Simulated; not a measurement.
# The band structure of MoWSe₄

Two layers of MoWSe₄; a = 3.281 Å in the plane. These bands were computed with PBE (a plane-wave cutoff of 420 eV and 6 × 6 × 1 k-points). Dots are the computed points. Zero is the top of the valence band.

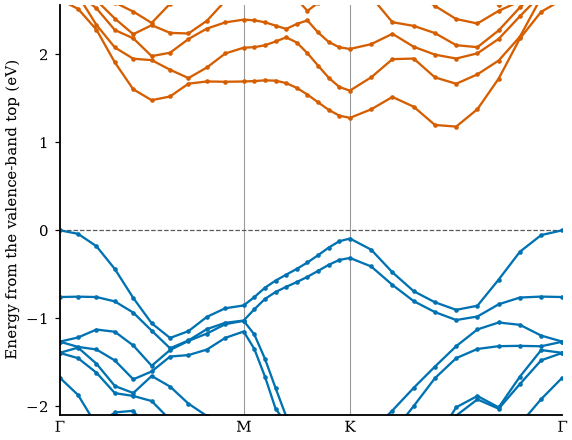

Along this path the valence-band top lies at Γ and the conduction-band bottom between K and Γ (about 50 % of the way from K). That makes an indirect gap of 1.18 eV. Vertical transitions start at 1.37 eV, at K. PBE as a rule gives too small a gap, so the measured one is probably larger. Spin–orbit coupling is left out.

```
point  highest filled (eV)  lowest empty (eV)  difference (eV)
    Γ                 0.00               2.62             2.62
    M                −0.85               1.69             2.55
    K                −0.09               1.28             1.37
```

Some of these levels lie outside the frame of the plot.

Cost of the run (SCF and bands, PBE, MoWSe4, 6 atoms, k-mesh 6×6×1, cutoff 420 eV): 18 s of wall time on 4 threads of Arm Neoverse V1, shared host.
